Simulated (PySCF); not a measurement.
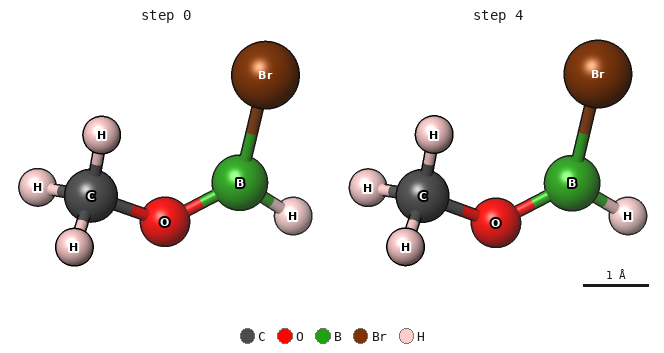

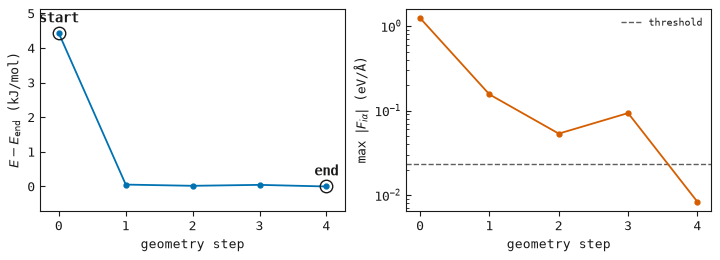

First and last geometry of a relaxation of CH4BBrO, with the history of the run. A ball-and-stick model, seen at a tilt.

The start comes from GFN2-xTB.

Level of theory: PBE0-D3(BJ)/def2-SVP geometry optimisation, gas phase in PySCF 2.14.0, density-fitted response routines. 

> What do the curves and the structures tell?

It converged. Over 4 geometry steps the energy falls by 4.42 kJ/mol. The largest force component goes from 1.2 to 0.0083 eV/Å. The largest move after the best rigid fit is that of an H atom, 0.048 Å. By element the largest moves are H 0.048 Å, Br 0.030 Å, O 0.024 Å, B 0.011 Å, C 0.007 Å. Among the contacts that change: B–Br 1.899 → 1.935 Å, B–H 1.171 → 1.202 Å, B–O 1.308 → 1.330 Å, C–H 1.091 → 1.100 Å. The run took about 14 core-seconds on a shared host.

```csv
step,"E − E(0), kJ/mol","largest force component, eV/Å"
0,0.00,1.2420
1,-4.37,0.1552
2,-4.40,0.0534
3,-4.38,0.0934
4,-4.42,0.0083
```
